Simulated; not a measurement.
## Single-point calculation of Sc3I2

The run: single-point calculation of Sc3I2 (R-3m, 5 atoms in the cell). Method and program: DFT, PBE, plane waves, PAW.

The structure was made by swapping elements on the sites of another compound; it need not be a known phase.

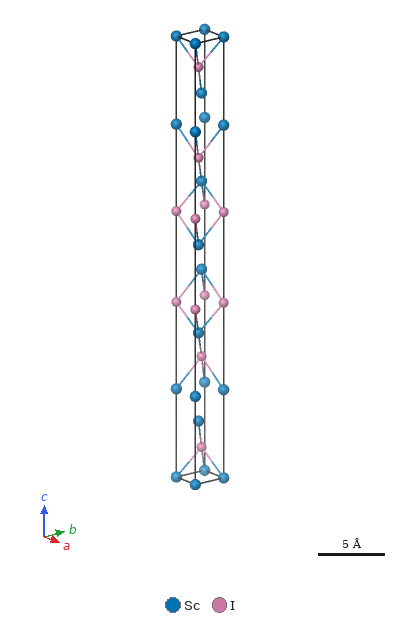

*The input geometry (ball-and-stick view of the cell 3 times as large as that of the calculation, set on its symmetry axes, seen slightly off an axis).*

Input file:
```yaml
crystal:
  lattice:
    - [1.83024127, 1.0566902899, 11.4748474343]
    - [-1.83024127, 1.0566902899, 11.4748474343]
    - [0.0, -2.1133805798, 11.4748474343]
  atoms:
    - { symbol: Sc, position: [0.0, 0.0, 0.0] }
    - { symbol: Sc, position: [0.1999151893, 0.1999151893, 0.1999151893] }
    - { symbol: Sc, position: [0.8000848107, 0.8000848107, 0.8000848107] }
    - { symbol: I, position: [0.3971154792, 0.3971154792, 0.3971154792] }
    - { symbol: I, position: [0.6028845208, 0.6028845208, 0.6028845208] }
basis:
  ecutwfc: 420
kpoints:
  mp_grid: { grid: [12, 12, 12] }
  KSPACING: 400
hamiltonian:
  xc: pbe
scf:
  occupations: { method: gaussian, width: 0.1 }
  max_iter: 75
output:
  forces: true
  eigenvalues: true
  stress: true
```

Run on 1 thread of Arm Neoverse V1, 24 GiB of memory available, shared host.

Run as:
```bash
dft run input.yaml --threads 1 --pin off --max-ram 2560MiB --backend cpu --events-out ev --progress --plain --runs-dir out
```

Log:
```
Error: YAML parse error: error: line 16 column 3: unknown field `KSPACING`, expected one of mp_grid, list, band_path, initial_grid, further_shifts
  --> <input>:16:3
   |
14 | kpoints:
15 |   mp_grid: { grid: [12, 12, 12] }
16 |   KSPACING: 400
   |   ^ unknown field `KSPACING`, expected one of mp_grid, list, band_path, initial_grid, further_shifts
17 | hamiltonian:
18 |   xc: pbe
   |
```

What the run reported:

| quantity | value |
| --- | --- |
| outcome | refused by the program |
| space group (tolerance 0.01 Å) | R-3m (166) |

What went wrong:

This input holds a deliberate fault: a keyword of another program (`kpoints.KSPACING`). The program refused the input: “YAML parse error: error: line 16 column 3: unknown field `KSPACING`, expected one of mp_grid, list, band_path, initial_grid, further_shifts --> <input>:16:3 | 14 | kpoints: 15 | mp_grid: { grid: [12, 12, 12] } 16 | KSPACING: 400 | ^ unknown field `KSPACING`, expected one of mp_grid, list, band_path, initial_grid, …”

The run behind this (5 atoms in its input) lasted 0.02 s of wall time on one thread of Arm Neoverse V1. The machine was shared, and the program was a development build.
